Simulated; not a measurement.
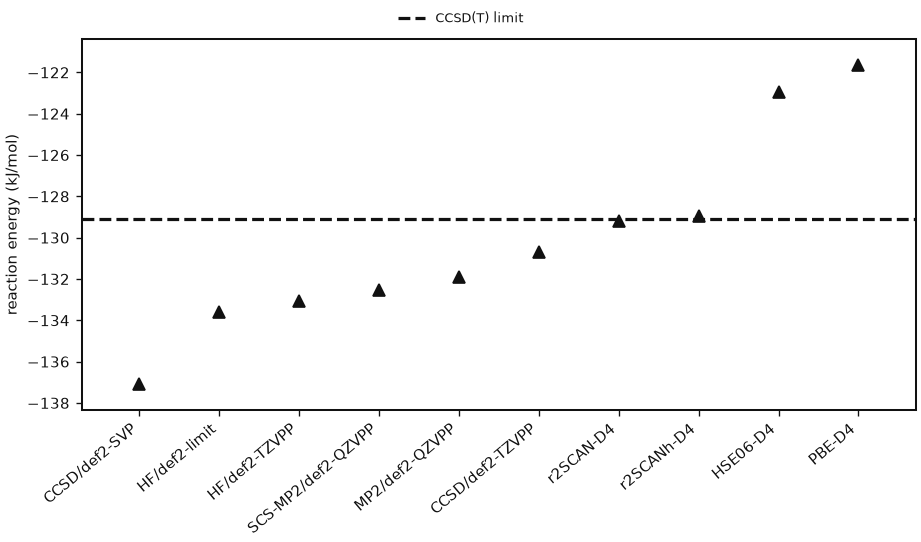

Electronic reaction energy of C₂H₇Al (C[CH2][AlH2]) + GeSiNH₇ (N[SiH2][GeH3]) → AlGeSiNH₈ ([AlH2][NH][SiH2][GeH3]) + C₂H₆ (CC) (SMILES in brackets) at several levels (functionals in def2-TZVPP unless a basis is named), isolated molecules at PBE0-D4 triple-zeta geometries, minima by their frequencies, no zero-point or thermal terms. The line is frozen-core CCSD(T) at the basis limit (MP2 extrapolated from triple and quadruple zeta, plus CCSD(T) less MP2 in a smaller set). The distance of CCSD/def2-SVP, SCS-MP2/def2-QZVPP, MP2/def2-QZVPP and CCSD/def2-TZVPP to the limit includes basis error.

Which level comes closest to the line (CCSD(T) limit), and which misses most?

Answer. Closest r2SCAN-D4 (−129.2 kJ/mol), against −129.1 kJ/mol; farthest CCSD/def2-SVP (−137.1 kJ/mol).

What do zero-point energy and temperature add?

Answer. Zero-point change 5.0 kJ/mol; at 298.15 K and 1 bar the CCSD(T) limit plus thermal terms gives an enthalpy of reaction of −125.2 and a free energy of −116.3 kJ/mol (harmonic PBE0-D4 modes, ideal gas).

Note: no scalar relativity up to krypton; outer-core shells are correlated without core-valence functions, which makes the correlated values less sure; one conformer of each flexible molecule.
